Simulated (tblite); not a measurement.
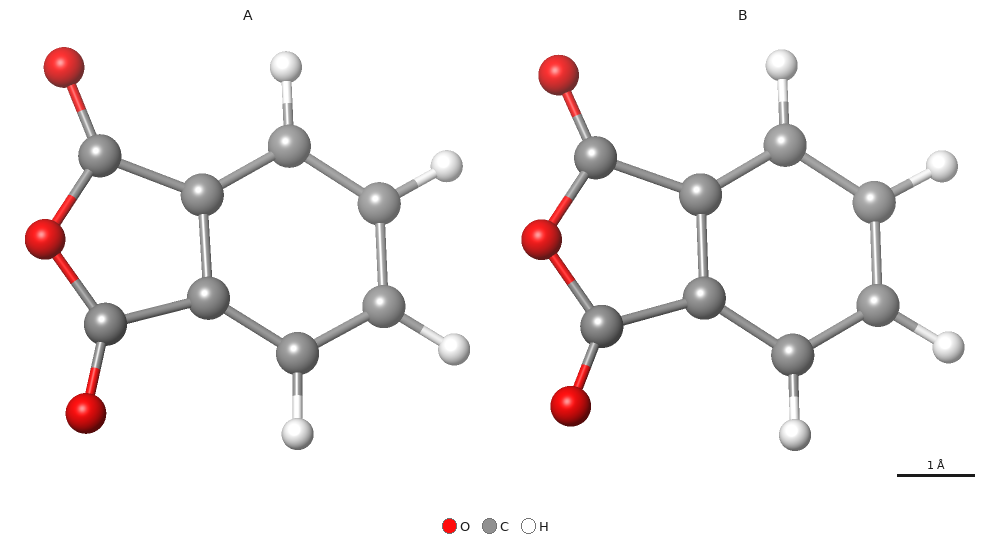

Two geometries of C8H4O3, drawn at one scale. One is the start of a relaxation, the other its converged end. Style: ball-and-stick. Shown at a tilt.

Level of theory: tblite, GFN2-xTB geometry optimisation, gas phase. 

Which one is relaxed?

Structure B is the relaxed one. Over 21 geometry steps the energy falls by 48.3 kJ/mol. The atom that moves furthest after the best rigid fit is an O atom (0.16 Å). By element the largest moves are O 0.16 Å, C 0.04 Å, H 0.04 Å. Near-neighbour distances that change, for instance: C–O 1.260 → 1.191 Å, C–O 1.409 → 1.379 Å, C–C 1.406 → 1.381 Å, C–C 1.456 → 1.480 Å. Bond angles that change, for instance: O–C–C 120.6° → 130.3°, O–C–O 130.2° → 122.8°, C–C–C 110.3° → 107.3°. Cost: 0.12 s on 2 threads of Intel(R) Xeon(R) 6975P-C, with other jobs on the host.
